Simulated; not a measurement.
## Single-point calculation, with input and output: CClGaNO

The run: single-point calculation of CClGaNO, multiplicity 2. Method and program: wB97M-V/def2-SVP, UKS.

The geometry was optimised with r2SCAN/def2-SVP.

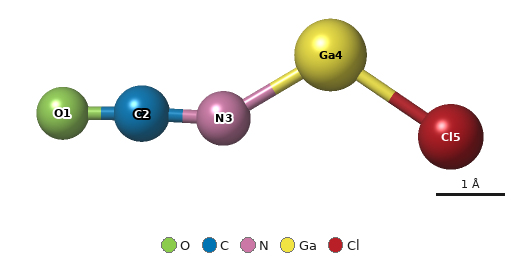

Fig. 1: The input geometry (ball-and-stick view, seen on its broad side; atoms are numbered from 1 in the order of the input). Sticks mark near contacts. Bond lengths as drawn: Cl–Ga 2.16 Å, C–N 1.21 Å, C–O 1.17 Å and Ga–N 1.84 Å.

## Input
```yaml
crystal:
  periodic: [false, false, false]
  atoms:
    - {symbol: O, position_ang: [-1.500329, -2.514790, -0.864820]}
    - {symbol: C, position_ang: [-0.771578, -1.662895, -0.521823]}
    - {symbol: N, position_ang: [0.032241, -0.826301, -0.164010]}
    - {symbol: Ga, position_ang: [0.308142, 0.948869, 0.255043]}
    - {symbol: Cl, position_ang: [2.328623, 1.456818, 0.836909]}
basis:
  gaussian: {orbitals: def2-SVP}
magnetization: {spin_polarized: true, initial_magnetization: 1}
hamiltonian: {xc: {name: wB97M-V}}
```

Run as:
```bash
dft run run.yaml --threads 1 --pin off --max-ram 3480MiB --events-out events.jsonl --progress --plain --runs-dir runs
```

## Output
```
Functional definition: wB97M-V
  name "wB97M-V"
  parameter omega = 0.3/bohr
  parameter cx = 0.15
  parameter cx01 = 1.007
  parameter cx10 = 0.259
  parameter css00 = 0.443
  parameter css04 = -1.437
  parameter css10 = -4.535
  parameter css20 = -3.390
  parameter css43 = 4.278
  parameter cos00 = 1.000
  parameter cos10 = 1.358
  parameter cos20 = 2.924
  parameter cos21 = -8.812
  parameter cos60 = -1.390
  parameter cos61 = 9.142
  parameter b = 6.0
  parameter c = 0.01
  gx(w, u) = 1 - cx + cx01*u + cx10*w
  gss(w, u) = css00 + css04*u^4 + css10*w + css20*w^2 + css43*w^4*u^3
  gos(w, u) = cos00 + cos10*w + (cos20 + cos21*u)*w^2 + (cos60 + cos61*u)*w^6
  exchange = spin_sum(e_x_unif_sr(omega)*gx(b97_w, b97_u_x)) + cx*exact_x_sr(omega) + exact_x_lr(omega)
  correlation = spin_sum(e_c_pw_mod_same_spin*gss(b97_w, b97_u_same))
      + integral(e_c_pw_mod_opposite_spin*gos(b97_w_opposite, b97_u_opposite)) + vv10(b, c)
891 factors; integrals over basis functions are off by at most 7.4e-4 eV
193 factors; integrals over basis functions are off by at most 1.1e-5 eV
mean field evaluation 1: about -69452.6114 eV, gradient 3.4e1 eV
mean field evaluation 2: about -69452.5904 eV, gradient 3.8e1 eV
mean field evaluation 4: about -69457.4026 eV, gradient 1.5e0 eV
mean field evaluation 8: about -69457.4720 eV, gradient 1.3e-1 eV
mean field evaluation 16: about -69457.4723 eV, gradient 5.0e-4 eV
mean field -69457.47227476 eV, -2552.5150261317 hartree, gradient 5.5e-5 eV, S^2 0.752951; 0 other end points of the search recorded, 0 dependent functions left out
reference -69457.47231041 eV, -2552.5150274417 hartree; 35, 34 occupied and 57, 58 virtual orbitals, 891 factors
Total energy: -69457.47231041 eV, -2552.5150274417 hartree
```

## Results in brief

- outcome: converged
- total energy: −2552.515027 hartree
- basis functions: 92
- ⟨S²⟩: 0.753
- SCF solution under orbital rotations: stable
- hardware: 1 thread of Arm Neoverse V2, 24 GiB of memory available, shared host
- wall time: 21 s
- peak memory: 0.44 GiB
